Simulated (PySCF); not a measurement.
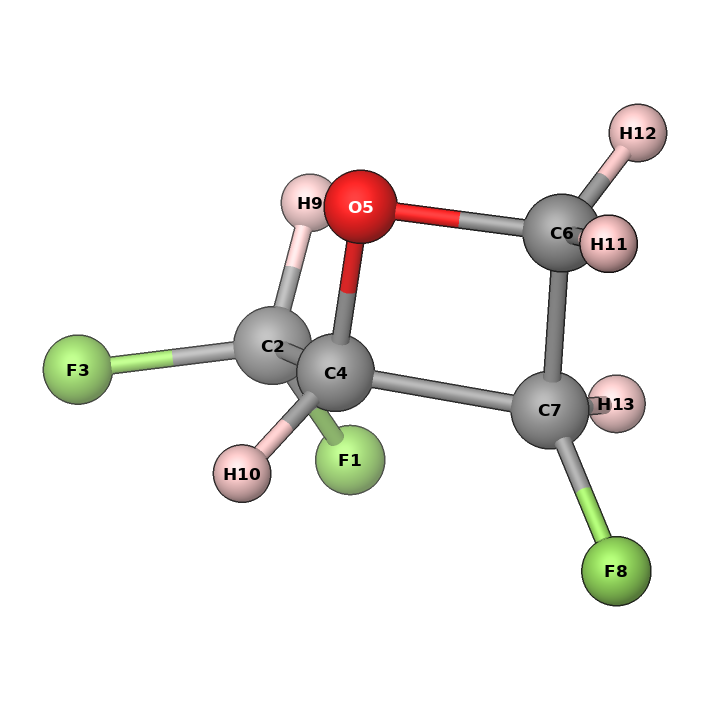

C2 lies behind C4. The molecule seen a little off the C4–C2 bond, C4 in front. Distant atoms are faded towards the background colour. Geometry: a frame of a GFN2-xTB molecular-dynamics simulation, not a minimum.

> What is the torsion angle O5–C4–C2–F1? The sign is positive where the front bond must turn clockwise to cover the back bond.

141°, anticlinal.

Cost: the PBE0/pcSseg-1 NMR shielding run behind this (13 atoms in its input) took 48 s of wall time on one thread (processor not recorded).
